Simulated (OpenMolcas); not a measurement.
**MP2/ANO-XS-MB (DKH2) run of C9H12 (cumene)**

What is the energy change on altering one bond length of C9H12 (cumene) at MP2/ANO-XS-MB (DKH2)? 

The calculation is run with OpenMolcas 26.06.

### Step 1. Starting point

C9H12: 21 atoms, total charge 0, spin state singlet. SMILES: `CC(C)c1ccccc1`. The coordinates come from a GFN2-xTB relaxation.

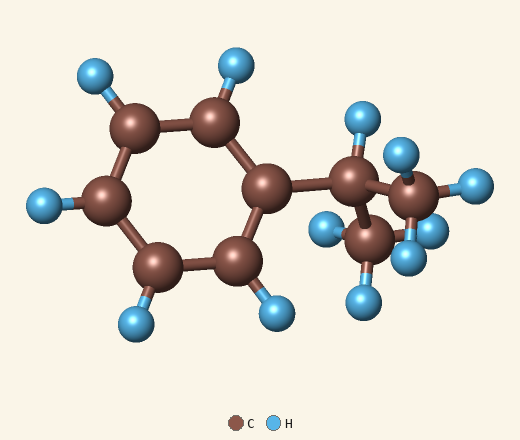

Viewed from a chosen angle; carbon brown, hydrogen blue.

### Step 2. The energy at MP2/ANO-XS-MB (DKH2)

Contents of job.inp:

```
* C9H12 MP2

&GATEWAY
  Coord
  21
  angstrom
  C        1.008430      -1.654360      -1.310380
  C        0.836400      -1.120300       0.113150
  C        0.072290      -2.123340       0.980030
  C        0.142590       0.219960       0.103610
  C       -1.148560       0.358610      -0.392590
  C       -1.777090       1.590200      -0.398050
  C       -1.124460       2.707970       0.093560
  C        0.160620       2.583510       0.590020
  C        0.786180       1.348820       0.593620
  H        1.545130      -0.933200      -1.923140
  H        0.042400      -1.843960      -1.771870
  H        1.570940      -2.585500      -1.297830
  H        1.833180      -0.984570       0.548480
  H       -0.910300      -2.327010       0.561620
  H        0.619770      -3.061570       1.041520
  H       -0.058320      -1.731680       1.986660
  H       -1.671870      -0.503320      -0.779500
  H       -2.781280       1.679050      -0.787310
  H       -1.616090       3.669750       0.089670
  H        0.678720       3.449750       0.975560
  H        1.791320       1.261180       0.983150
  Basis=ANO-XS-MB
  Group=NoSym

&SEWARD
  Relativistic=R02E00

&SCF
  PrOrbitals=1 1

&MBPT2
  Frozen=9
```

Command:

```sh
export MOLCAS_MEM=1860
pymolcas job.inp > job.log
```

Output (excerpt; [...] marks lines left out):

```text
--- Start Module: gateway ---
[...]
--- Stop Module: gateway /rc=_RC_ALL_IS_WELL_ ---
[...]
      Basis functions           57
[...]
--- Start Module: scf ---
[...]
       Convergence after  11 Iterations
[...]
::    Total SCF energy                               -347.0194478021
[...]
      Total spin, S                                     0.0000000000
[...]
      Total electronic charge=   66.000000
      Total            charge=   -0.000000
[...]
      Dipole Moment (debye):
      Origin of the operator (angstrom)=   -0.0955    0.3580    0.0341
                   X=  2.3932E-01               Y= -3.3458E-01               Z=  2.9573E-02           Total=  4.1242E-01
      Quadrupole Moment (debye*angstrom):
[...]
--- Stop Module: scf /rc=_RC_ALL_IS_WELL_ ---
[...]
--- Start Module: mbpt2 ---
[...]
WARNING!
Default frozen orbitals as non valence orbitals is overwritten by user input.
Default values:   9
[...]
       Reference weight ( Cref**2 )         =        0.82893
::    Total MBPT2 energy                             -347.4583952295
[...]
      Total MBPT2 calculations                           0.11      0.13
--- Stop Module: mbpt2 /rc=_RC_ALL_IS_WELL_ ---
[...]
```

It took 4.2 s on 1 thread of Intel Xeon Platinum 8488C (Sapphire Rapids), shared host; peak memory 0.4 GiB.

### Step 3. The distorted shape, same level

Contents of job.input:

```
&gateway
 coord
 21
 angstrom
 C        0.003265      -1.566718      -1.699920
 C       -0.168765      -1.032658      -0.276390
 C       -0.932875      -2.035698       0.590490
 C       -0.862575       0.307602      -0.285930
 C       -2.153725       0.446252      -0.782130
 C       -2.782255       1.677842      -0.787590
 C       -2.129625       2.795612      -0.295980
 C       -0.844545       2.671152       0.200480
 C       -0.218985       1.436462       0.204080
 H        0.539965      -0.845558      -2.312680
 H       -0.962765      -1.756318      -2.161410
 H        0.565775      -2.497858      -1.687370
 H        0.828015      -0.896928       0.158940
 H       -1.915465      -2.239368       0.172080
 H       -0.385395      -2.973928       0.651980
 H       -1.063485      -1.644038       1.597120
 H       -2.677035      -0.415678      -1.169040
 H       -3.786445       1.766692      -1.176850
 H       -2.621255       3.757392      -0.299870
 H       -0.326445       3.537392       0.586020
 H        1.791320       1.261180       0.983150
 basis=ANO-XS-MB
 group=NoSym

&seward
 relativistic=R02E00

&scf
 prorbitals=1 1

&mbpt2
 frozen=9
```

Command:

```sh
export MOLCAS_MEM=1860
pymolcas job.input > job.log
```

Output (excerpt; [...] marks lines left out):

```text
--- Start Module: gateway ---
[...]
--- Stop Module: gateway /rc=_RC_ALL_IS_WELL_ ---
[...]
      Basis functions           57
[...]
--- Start Module: scf ---
[...]
       Convergence after  12 Iterations
[...]
::    Total SCF energy                               -346.8430209544
[...]
      Total spin, S                                     0.0000000000
[...]
      Total electronic charge=   66.000000
      Total            charge=   -0.000000
[...]
      Dipole Moment (debye):
      Origin of the operator (angstrom)=   -1.0923    0.4449   -0.3521
                   X=  1.6413E+00               Y= -3.2103E-01               Z=  6.0063E-01           Total=  1.7770E+00
      Quadrupole Moment (debye*angstrom):
[...]
--- Stop Module: scf /rc=_RC_ALL_IS_WELL_ ---
[...]
--- Start Module: mbpt2 ---
[...]
WARNING!
Default frozen orbitals as non valence orbitals is overwritten by user input.
Default values:   9
[...]
       Reference weight ( Cref**2 )         =        0.79638
::    Total MBPT2 energy                             -347.3214526534
[...]
      Total MBPT2 calculations                           0.13      0.16
--- Stop Module: mbpt2 /rc=_RC_ALL_IS_WELL_ ---
[...]
```

It took 4.5 s on 1 thread of Intel Xeon Platinum 8488C (Sapphire Rapids), shared host; peak memory 0.39 GiB.

### Step 4. Outcome

At MP2/ANO-XS-MB (DKH2), 9 core orbitals frozen:

| quantity | value |
| --- | --- |
| first shape: total energy | -347.45840 Eh |
| first shape: dipole moment (mean-field density) | 0.41 D |
| first shape: HOMO energy (Hartree–Fock orbitals) | -11.83 eV |
| first shape: LUMO energy (Hartree–Fock orbitals) | 1.60 eV |
| first shape: HOMO–LUMO gap (Hartree–Fock orbitals) | 13.44 eV |
| first shape: correlation energy (9 core orbitals frozen) | -438.9 mEh |
| distorted shape: total energy | -347.32145 Eh |
| distorted shape: dipole moment (mean-field density) | 1.78 D |
| distorted shape: HOMO energy (Hartree–Fock orbitals) | -11.50 eV |
| distorted shape: LUMO energy (Hartree–Fock orbitals) | -0.21 eV |
| distorted shape: HOMO–LUMO gap (Hartree–Fock orbitals) | 11.29 eV |
| distorted shape: correlation energy (9 core orbitals frozen) | -478.4 mEh |
| energy change with the C9–H21 bond stretched from 1.082 to 2.163 Å | 3.726 eV |

One bond (distorted shape) is far stretched, which a spin-restricted single reference describes badly; perturbation theory on it can break down and give far too much correlation. With the C9–H21 bond stretched from 1.082 to 2.163 Å the energy rises by 3.73 eV (86 kcal/mol). The first shape isn't relaxed at this level, so the change isn't measured from a minimum. A restricted reference can't describe the breaking bond well at this length. Mulliken charges (first shape) of the mean-field density run from -0.70 on C1 to +0.27 on H20; they depend strongly on the basis. Mulliken charges (distorted shape) of the mean-field density run from -0.70 on C1 to +0.27 on H19; they depend strongly on the basis.
